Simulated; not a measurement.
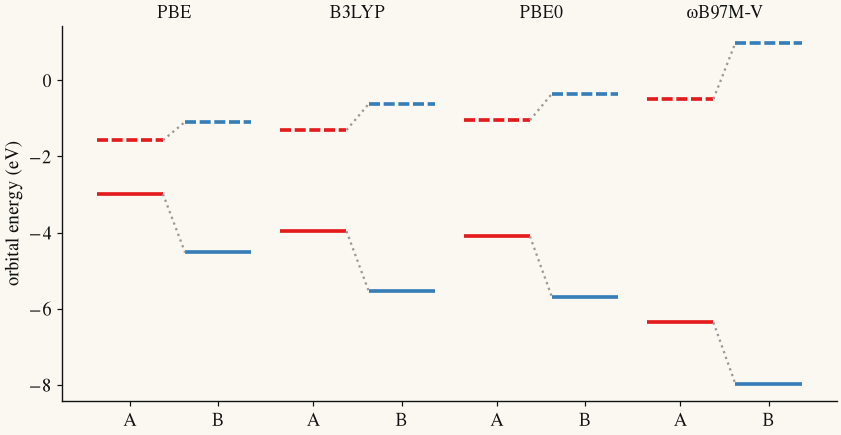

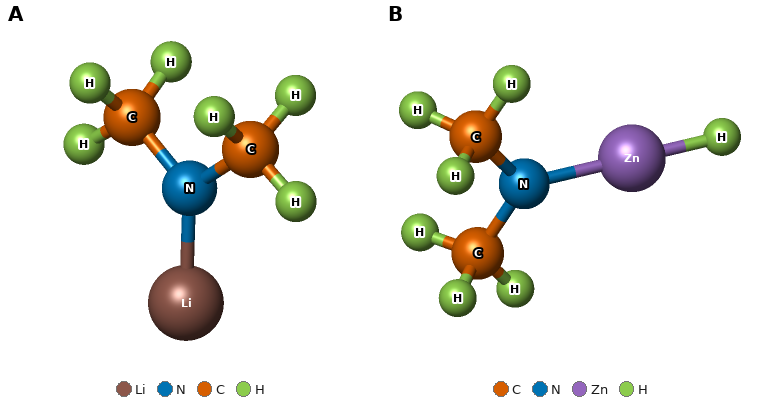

One change: A, C₂H₆LiN (SMILES [Li][N](C)C), becomes B, C₂H₇NZn (SMILES C[N](C)[ZnH]). Li on N is replaced by ZnH. HOMO (solid) and LUMO (dashed) computed in def2-TZVPP at PBE0-D4/def2-TZVP geometries, both minima by their frequencies, gas phase. Empty levels above zero depend strongly on the basis.

Q: What does the change do to HOMO and LUMO?

A: PBE: the HOMO falls by 1.53 eV, the LUMO rises by 0.48 eV, and the separation goes from 1.42 to 3.43 eV. B3LYP: the HOMO falls by 1.56 eV, the LUMO rises by 0.68 eV, and the separation goes from 2.66 to 4.90 eV. PBE0: the HOMO falls by 1.60 eV, the LUMO rises by 0.70 eV, and the separation goes from 3.05 to 5.35 eV. ωB97M-V: the HOMO falls by 1.62 eV, the LUMO rises by 1.48 eV, and the separation goes from 5.87 to 8.98 eV.

Q: Do the functionals agree on the effect?

A: They agree on the direction for both levels; the HOMO shift lies between −1.62 and −1.53 eV and the LUMO shift between 0.48 and 1.48 eV, while the separations themselves differ by up to 5.5 eV between functionals.
